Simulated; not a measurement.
# Simulated STM of Cu(110)-(2x1)-O added row, part 2 of 3

Wanted: filled- and empty-state images of Cu(110)-(2x1)-O added row.

Plane-wave DFT, PBE-D3(BJ), built-in PAW (the session's first sound run).

So far, work function, upper face (eV): step 2 (relaxing the slab) 4.76.

## Step 3: Band densities for the images

This step: plane-wave DFT, PBE-D3(BJ), built-in PAW; Tersoff-Hamann images.

In the Tersoff-Hamann model the current follows the density of the states between the Fermi level and the bias, at the tip's place. That density is a faint tail, so the mesh is dense, empty bands are added and converged tightly, and narrow windows give the spectrum.

Input file input.yaml:

```yaml
crystal:
  lattice:
    - [3.61, 0.0, 0.0]
    - [0.0, 5.1053109602, 0.0]
    - [0.0, 0.0, 22.2053109602]
  atoms:
    - { symbol: Cu, position: [0.0, 0.0, 0.3827913068] }
    - { symbol: Cu, position: [0.0, 0.5, 0.3827913068] }
    - { symbol: Cu, position: [0.5, 0.25, 0.4402697966] }
    - { symbol: Cu, position: [0.5, 0.75, 0.4402697966] }
    - { symbol: Cu, position: [0.0, 0.0, 0.4962216076] }
    - { symbol: Cu, position: [0.0, 0.5, 0.4981333262] }
    - { symbol: Cu, position: [0.5, 0.2565365625, 0.5528883008] }
    - { symbol: Cu, position: [0.5, 0.7434634375, 0.5528883008] }
    - { symbol: Cu, position: [0.0, 0.0, 0.6142922996] }
    - { symbol: O, position: [0.5, 0.0, 0.623564174] }
kpoints:
  mp_grid: { grid: [16, 12, 1] }
hamiltonian:
  xc: pbe
  dispersion: d3bj
scf:
  occupations: { method: fermi_dirac, width: 0.05 }
  convergence: { dr2_threshold: 1.0e-09 }
  n_extra_bands: 22
efield:
  axis: 3
  dipole_correction: true
  ramp_position: 0.97
  ramp_width: 0.06
output:
  band_densities:
    - { e_range: [-0.05, 0] }
    - { e_range: [-0.4, 0] }
    - { e_range: [-1.2, 0] }
    - { e_range: [0, 0.05] }
    - { e_range: [0, 0.4] }
    - { e_range: [0, 1.2] }
    - { e_range: [-2.0, -1.8] }
    - { e_range: [-1.8, -1.6] }
    - { e_range: [-1.6, -1.4] }
    - { e_range: [-1.4, -1.2] }
    - { e_range: [-1.2, -1.0] }
    - { e_range: [-1.0, -0.8] }
    - { e_range: [-0.8, -0.6] }
    - { e_range: [-0.6, -0.4] }
    - { e_range: [-0.4, -0.2] }
    - { e_range: [-0.2, 0.0] }
    - { e_range: [0.0, 0.2] }
    - { e_range: [0.2, 0.4] }
    - { e_range: [0.4, 0.6] }
    - { e_range: [0.6, 0.8] }
    - { e_range: [0.8, 1.0] }
    - { e_range: [1.0, 1.2] }
    - { e_range: [1.2, 1.4] }
    - { e_range: [1.4, 1.6] }
    - { e_range: [1.6, 1.8] }
    - { e_range: [1.8, 2.0] }
  band_residual_tolerance: 0.0001
  dos: { projected: true, e_range: [-5, 4] }
  write_potential: true
  write_density: true
  volumetric_format: npy
```

Started as:

```console
$ dft run input.yaml --threads 4 --pin off --max-ram 6144MiB --backend cpu --events-out ev --progress --plain --runs-dir out
```

Numbers of over 12 decimals in the logs are rounded to 6 here.

Log:

```text
[...]
Crystal: 10 atoms, lattice volume = 409.248 Å³
Basis set: ecut = 420 eV, 7979 PW (Γ)
Bands: 111, of which v1, the nominal top of the filled ones, is band 89 counted from 1 (88 counted from 0)
Symmetry: 4 space group operations
[...]
k-points: 63 of 192
[...]
SCF iter   1: F=—  HF=-60193.189304 eV  |F-HF|=—  |Δ(HF+E_count)|=         —  Δρ=3.68e-3  dr2=2.09e-1  ethr=1.77e-3  p=-0.065 e·Å  D=-2.89e-2 V/Å  ΔV_dip=0.64 eV  dr2_dipole=6.74e-2  V_vac-E_F(+/−)=4.82/4.18 eV  ⟨swp⟩=7.8  Hψ=31321  notcnv=0  defer=463
[...]
SCF iter  13: F=-60193.186582 eV  HF=-60193.186582 eV  |F-HF|=2.71e-9  |Δ(HF+E_count)|=   1.51e-8  Δρ=3.25e-7  dr2=2.93e-10  ethr=1.00e-12  p=-0.041 e·Å  D=-1.79e-2 V/Å  ΔV_dip=0.40 eV  dr2_dipole=1.03e-12  V_vac-E_F(+/−)=4.75/4.35 eV  ⟨swp⟩=19.8  Hψ=33778  notcnv=0
the search or the solves at the SCF's close seem to have found levels that the self-consistency loop had missed (the run counts 1). By its estimate they hold under 1e-12 electrons; where the run keeps them, the occupations were computed again with them
SCF 1 converged in 13 iterations: F = -60193.186582 eV  dr2 = 2.93e-10
[...]
SCF converged after 13 iterations
Free energy (F): -60193.186582 eV
[...]
Internal energy: -60193.162271 eV  (E = F + TS)
E sigma→0 (E₀):  -60193.174427 eV
Entropy (-TS):   -0.024312 eV (-2.431 meV/atom)
Fermi energy:    1.243554 eV
Dipole field:    D = -0.017945 V/Å  (p = -0.040585 e·Å, saw-weighted, corrected)
Work function:   Φ+ = 4.7518 eV   Φ− = 4.3534 eV
[...]
--- Band table (eV; the first three rows and the last of 63) ---
  k-point 0: bands = [... 85 lower, -0.0731, 0.0266, 1.0911, 1.2860, 1.6466, 2.5984, 3.0026, 3.4599, ... 18 higher]
  k-point 1: bands = [... 85 lower, -0.0856, 0.0151, 0.7264, 1.2820, 1.9394, 2.4130, 3.3105, 3.6038, ... 18 higher]
  k-point 2: bands = [... 85 lower, -0.0836, -0.0157, 0.3179, 1.1409, 1.7813, 3.1137, 3.5205, 3.8191, ... 18 higher]
  k-point 62: bands = [... 85 lower, 0.2694, 0.4557, 0.5258, 0.8569, 1.7750, 2.2095, 2.2914, 2.7659, ... 18 higher]
--- Band densities, each state counted as filled ---
  window                                       electrons  max residual (eV)  cut levels
  e_range: [-0.05, 0]                           0.104167             1.4e-6           0
  e_range: [-0.4, 0]                            1.104167             1.5e-6           0
  e_range: [-1.2, 0]                            5.458333             2.2e-6           0
  e_range: [0, 0.05]                            0.166667             8.2e-6           0
  e_range: [0, 0.4]                             1.229167             4.0e-5           0
  e_range: [0, 1.2]                             3.656250             4.0e-5           0
  e_range: [-2, -1.8]                           6.822917             1.2e-6           0
  e_range: [-1.8, -1.6]                         9.208333             1.5e-6           0
  e_range: [-1.6, -1.4]                         7.385417             1.1e-6           0
  e_range: [-1.4, -1.2]                         2.479167             1.4e-6           0
  e_range: [-1.2, -1]                           1.666667             2.2e-6           0
  e_range: [-1, -0.8]                           1.125000             7.9e-7           0
  e_range: [-0.8, -0.6]                         0.739583             1.8e-6           0
  e_range: [-0.6, -0.4]                         0.822917             1.3e-6           0
  e_range: [-0.4, -0.2]                         0.468750             1.3e-6           0
  e_range: [-0.2, 0]                            0.635417             1.5e-6           0
  e_range: [0, 0.2]                             0.687500             3.1e-5           0
  e_range: [0.2, 0.4]                           0.541667             4.0e-5           0
  e_range: [0.4, 0.6]                           0.510417             3.4e-5           0
  e_range: [0.6, 0.8]                           0.739583             3.9e-5           0
  e_range: [0.8, 1]                             0.552083             3.3e-5           0
  e_range: [1, 1.2]                             0.625000             2.8e-5           0
  e_range: [1.2, 1.4]                           0.552083             3.1e-5           0
  e_range: [1.4, 1.6]                           0.552083             3.1e-5           0
  e_range: [1.6, 1.8]                           0.552083             3.5e-5           0
  e_range: [1.8, 2]                             0.625000             2.0e-5           0
```

Run time: 99 s. Hardware: 4 threads of Intel Xeon 6975P-C (Granite Rapids), shared host; peak memory 3.1 GiB.

Numbers from this step:

* energy at zero smearing: -60193.1744 eV
* work function, upper face: 4.752 eV
* work function, lower face: 4.353 eV
* dipole along the normal: -0.04059 e·Å
* decay constant at -0.05 V: 1.122 Å⁻¹
* decay constant at -0.4 V: 1.283 Å⁻¹
* decay constant at -1.2 V: 1.395 Å⁻¹
* decay constant at +0.05 V: 1.265 Å⁻¹
* decay constant at +0.4 V: 1.240 Å⁻¹
* decay constant at +1.2 V: 1.129 Å⁻¹
* step between the vacuum levels: 0.3984 eV

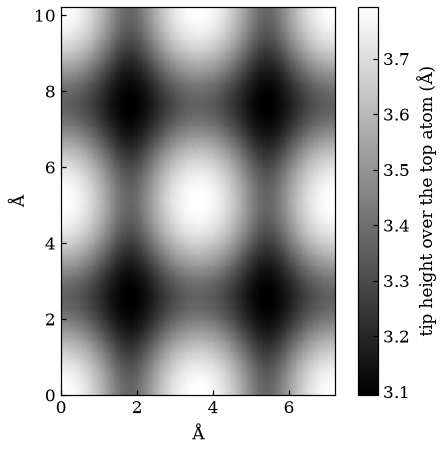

Tip height over the top atom over a1 and a2. Constant current at the density 2.432e-06 e/Å^3, sample bias +0.4 V. The cell is repeated, with its origin at the lower left corner.

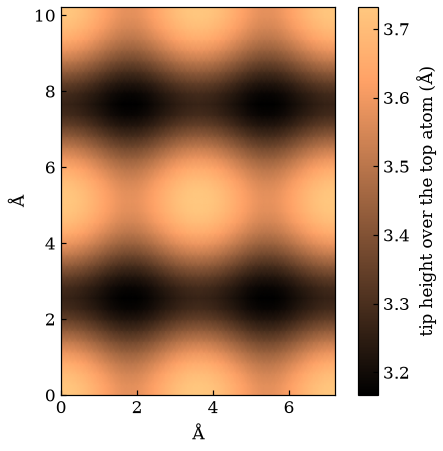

Tip height over the top atom over a1 and a2. Constant current at the density 1.083e-05 e/Å^3, sample bias +1.2 V. The cell is repeated, with its origin at the lower left corner.

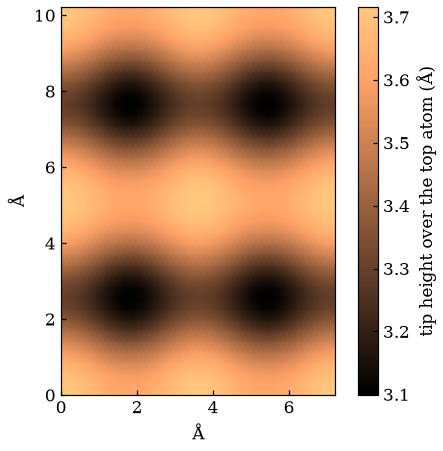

Tip height over the top atom over a1 and a2. Constant current at the density 8.827e-07 e/Å^3, sample bias -0.4 V. The cell is repeated, with its origin at the lower left corner.

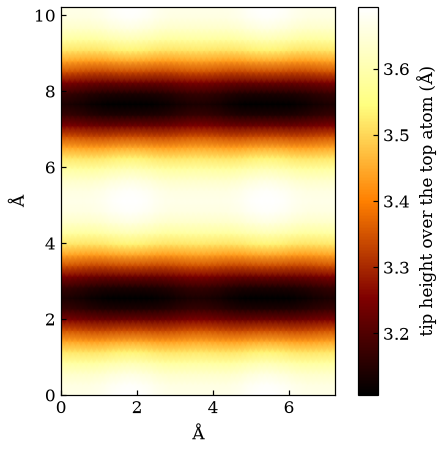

Tip height over the top atom over a1 and a2. Constant current at the density 2.717e-06 e/Å^3, sample bias -1.2 V. The cell is repeated, with its origin at the lower left corner.

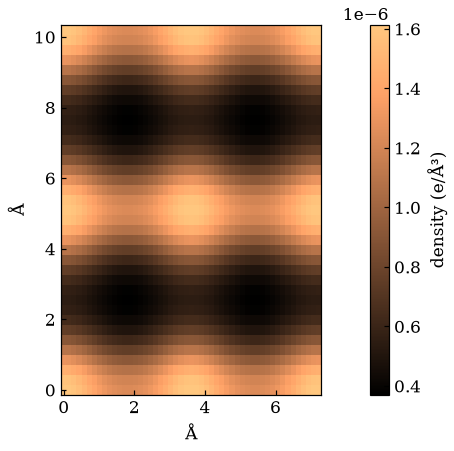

Density over a1 and a2. Constant height 3.5 Å over the top atom, sample bias -0.4 V. The cell is repeated, with its origin at the lower left corner.

Table of local density of states 4 A over the top atom by energy, zero at the Fermi level; values in e/(Å³ eV):

```csv
energy (eV),mean over the cell,over O (atom 10),over Cu (atom 9)
-1.90,1.6e-6,1.8e-6,3.3e-6
-1.70,1.4e-6,2.2e-6,2.6e-6
-1.50,2.1e-6,2.7e-6,4.3e-6
-1.30,1.6e-6,2.0e-6,3.7e-6
-1.10,7.6e-7,1.1e-6,1.2e-6
-0.90,5.5e-7,1.4e-6,4.8e-7
-0.70,2.3e-7,3.6e-7,4.1e-7
-0.50,5.7e-7,1.0e-6,9.8e-7
-0.30,3.2e-7,6.3e-7,4.8e-7
-0.10,8.9e-7,8.9e-7,1.5e-6
-0.03,8.1e-7,8.4e-7,8.3e-7
0.03,2.7e-6,1.8e-6,5.8e-6
0.10,1.8e-6,1.5e-6,3.1e-6
0.30,1.7e-6,1.2e-6,3.8e-6
0.50,2.5e-6,3.2e-6,3.3e-6
0.70,5.2e-6,6.9e-6,7.4e-6
0.90,2.9e-6,3.4e-6,5.3e-6
1.10,3.3e-6,4.5e-6,5.2e-6
1.30,2.2e-6,2.7e-6,3.3e-6
1.50,2.7e-6,4.3e-6,5.1e-6
1.70,4.4e-6,7.3e-6,8.2e-6
1.90,3.4e-6,4.8e-6,5.6e-6
```

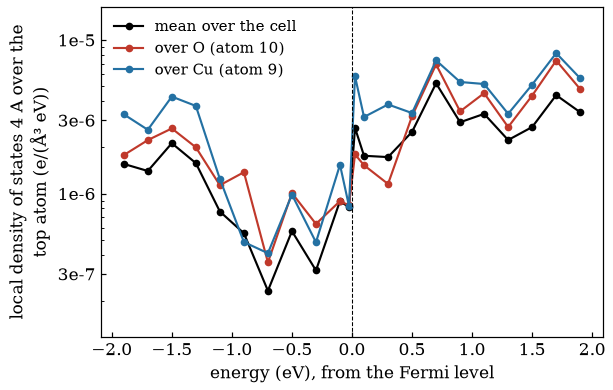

Local density of states 4 A over the top atom against energy.

States from -0.4 to 0 eV. The planar mean of the window's density by height over the top atom:

```csv
height over the top atom (Å),planar mean of the window's density (e/Å³)
1.50,2.0e-4
1.75,9.9e-5
2.00,4.9e-5
2.25,2.5e-5
2.50,1.3e-5
2.75,6.4e-6
3.00,3.3e-6
3.25,1.7e-6
3.50,8.8e-7
3.75,4.6e-7
4.00,2.4e-7
4.25,1.3e-7
4.50,6.8e-8
4.75,3.6e-8
5.00,2.0e-8
5.25,1.1e-8
5.50,5.8e-9
5.75,3.2e-9
6.00,1.8e-9
6.25,1.0e-9
6.50,6.0e-10
6.75,3.7e-10
```

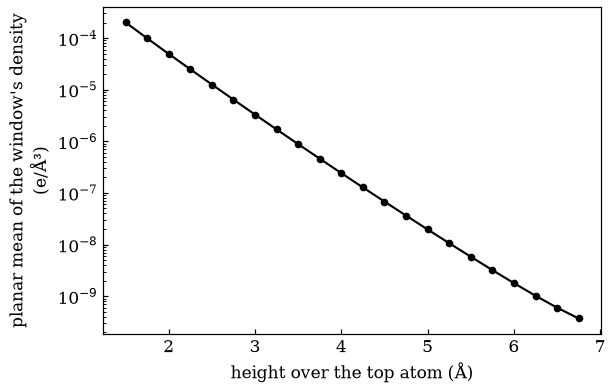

Planar mean of the window's density against height over the top atom.

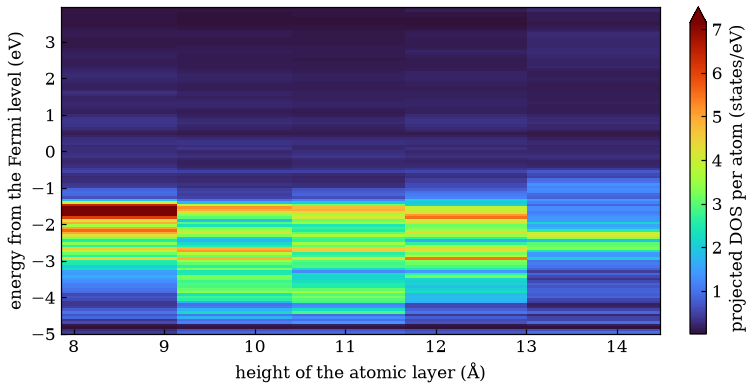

Projected DOS per atom over height of the atomic layer and energy from the Fermi level. Layers: Cu2 Cu2 Cu2 Cu2 CuO from below.

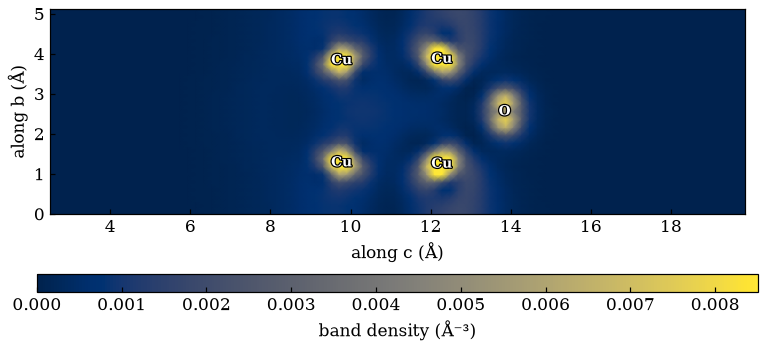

Band density in the cb plane at fractional x = 0.500, with atoms of Cu and O within 0.2 Å of it. The map starts off the cell's origin, so that atoms lie inside it. The far vacuum is left out of the map.

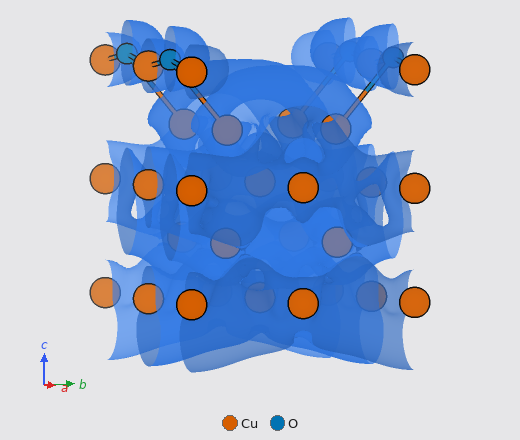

Surface of band density = 5.9e-4 Å⁻³, which holds about 70 % of the integral of its size. 2×1×1 cells are drawn.

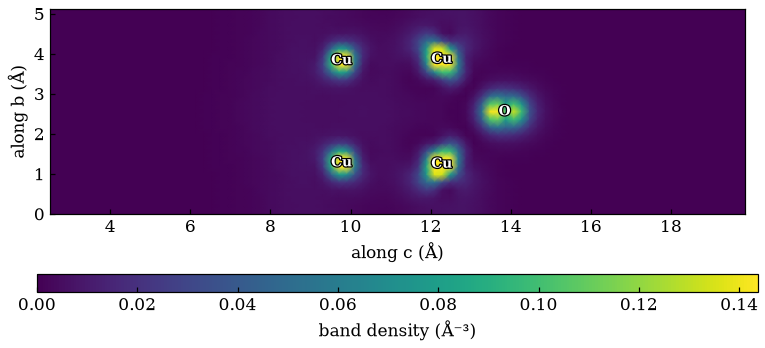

Band density in the cb plane at fractional x = 0.500, with atoms of Cu and O within 0.2 Å of it. The map starts off the cell's origin, so that atoms lie inside it. The far vacuum is left out of the map.

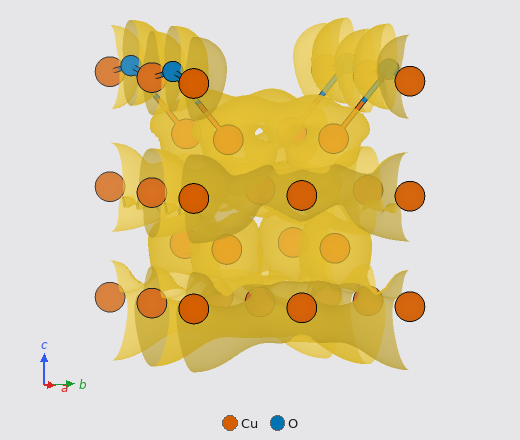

Surface of band density = 0.0057 Å⁻³, which holds about 70 % of the integral of its size. 2×1×1 cells are drawn.

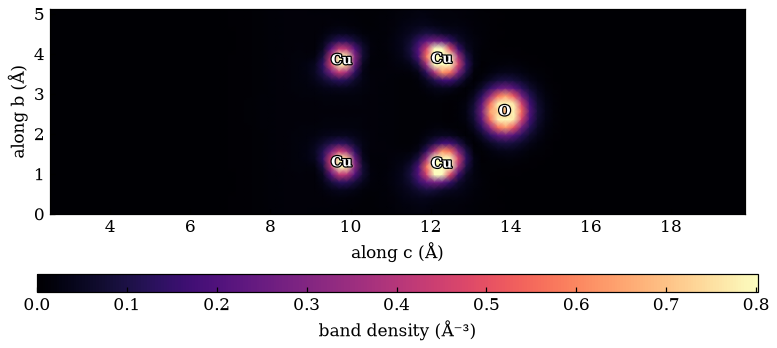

Band density in the cb plane at fractional x = 0.500, with atoms of Cu and O within 0.2 Å of it. The map starts off the cell's origin, so that atoms lie inside it. The far vacuum is left out of the map.

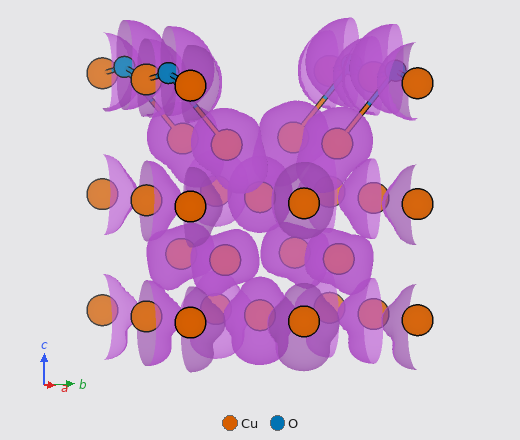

Surface of band density = 0.035 Å⁻³, which holds about 70 % of the integral of its size. 2×1×1 cells are drawn.

By hand: a state at energy E under a flat barrier decays with κ = 0.512 √(barrier in eV) Å⁻¹. For the window at +0.05 V the mean barrier is 4.75 − (+0.03) = 4.73 eV, so κ = 1.11 Å⁻¹ for states at the zone centre; the fit gives 1.26 Å⁻¹. It is larger, as for states with momentum along the surface, which decay faster.

Over the biases and setpoints the corrugation runs from 0.033 to 0.86 Å.

## Step 4: The same run with other settings

A run with a changed input: it repeats the earlier run that gave the images with kpoints.mp_grid.grid from [16, 12, 1] to [4, 3, 1]; its output block differs too.

input.yaml, the sections that differ from step 3:

```yaml
kpoints:
  mp_grid: { grid: [4, 3, 1] }
output:
  band_densities: [{ e_range: [-0.4, 0] }, { e_range: [0, 0.4] }]
  write_potential: true
  write_density: true
  volumetric_format: npy
# crystal, hamiltonian, scf, efield: as in step 3
```

Log:

```text
[...]
Crystal: 10 atoms, lattice volume = 409.248 Å³
Basis set: ecut = 420 eV, 7979 PW (Γ)
Bands: 111, of which v1, the nominal top of the filled ones, is band 89 counted from 1 (88 counted from 0)
Symmetry: 4 space group operations
[...]
k-points: 6 of 12
[...]
SCF iter   1: F=—  HF=-60193.022850 eV  |F-HF|=—  |Δ(HF+E_count)|=         —  Δρ=3.47e-3  dr2=1.21e-1  ethr=1.77e-3  p=-0.065 e·Å  D=-2.89e-2 V/Å  ΔV_dip=0.64 eV  dr2_dipole=3.59e-2  V_vac-E_F(+/−)=4.70/4.06 eV  ⟨swp⟩=7.8  Hψ=2965  notcnv=0  defer=35
[...]
SCF iter  16: F=-60193.022177 eV  HF=-60193.022177 eV  |F-HF|=3.40e-9  |Δ(HF+E_count)|=   4.45e-9  Δρ=3.67e-7  dr2=6.24e-10  ethr=1.00e-12  p=-0.043 e·Å  D=-1.89e-2 V/Å  ΔV_dip=0.42 eV  dr2_dipole=1.03e-10  V_vac-E_F(+/−)=4.70/4.28 eV  ⟨swp⟩=15.0  Hψ=2882  notcnv=0
[...]
SCF 1 converged in 16 iterations: F = -60193.022177 eV  dr2 = 6.24e-10
[...]
SCF converged after 16 iterations
Free energy (F): -60193.022177 eV
[...]
Internal energy: -60192.978097 eV  (E = F + TS)
E sigma→0 (E₀):  -60193.000137 eV
Entropy (-TS):   -0.044080 eV (-4.408 meV/atom)
Fermi energy:    1.326034 eV
Dipole field:    D = -0.018911 V/Å  (p = -0.042771 e·Å, saw-weighted, corrected)
Work function:   Φ+ = 4.6978 eV   Φ− = 4.2779 eV
[...]
--- Band table (eV; the first three rows and the last of 6) ---
  k-point 0: bands = [... 85 lower, -0.1010, -0.0211, 1.0600, 1.2350, 1.5766, 2.5304, 2.9773, 3.4503, ... 18 higher]
  k-point 1: bands = [... 85 lower, -0.2527, -0.1045, -0.0047, 0.7191, 1.9601, 3.2576, 4.0183, 4.9929, ... 18 higher]
  k-point 2: bands = [... 85 lower, 0.1694, 0.2014, 1.3064, 1.4623, 1.5609, 2.1815, 3.5127, 3.5127, ... 18 higher]
  k-point 5: bands = [... 85 lower, 0.3612, 0.4793, 0.6159, 0.9879, 1.5287, 1.6165, 2.6981, 3.4179, ... 18 higher]
--- Band densities, each state counted as filled ---
  window                                       electrons  max residual (eV)  cut levels
  e_range: [-0.4, 0]                            1.166667             8.8e-7           0
  e_range: [0, 0.4]                             2.333333             2.2e-5           0
```

Wall time 9.2 s (4 threads); peak memory 1.2 GiB.

```csv
quantity,this run,earlier run,difference
"work function, upper face (eV)",4.698,4.752,-0.054
"work function, lower face (eV)",4.278,4.353,-0.075
dipole along the normal (e·Å),-0.04277,-0.04059,-0.0022
decay constant at -0.4 V (Å⁻¹),1.257,1.283,-0.026
"corrugation at -0.4 V, setpoint from 3.5 Å (Å)",0.5976,0.6197,-0.022
decay constant at +0.4 V (Å⁻¹),1.226,1.240,-0.014
"corrugation at +0.4 V, setpoint from 3.5 Å (Å)",0.8596,0.7037,0.16
```

What moves beyond 0.01 in its unit (for the dipole 0.5 % and 5e-5 e·Å, for corrugations under 0.1 Å a tenth of their size): corrugation at +0.4 V, setpoint from 3.5 Å (+0.156 Å), dipole along the normal (-0.00219 e·Å), work function, lower face (-0.0754 eV), work function, upper face (-0.054 eV) and decay constant at -0.4 V (-0.0258 Å⁻¹), among others.

The change shows in the results, which are not taken further.

[end of part 2 of 3]

[Logs are printed without paths, hosts, clocks, repeated set-up lines and the standing remarks that a program may print on its own settings, such as how far it seeks lower states.]

[Hosts, paths, dates, database ids (printed as entryN), source tags and the programs' standing remarks are cut or masked in the printed files.]
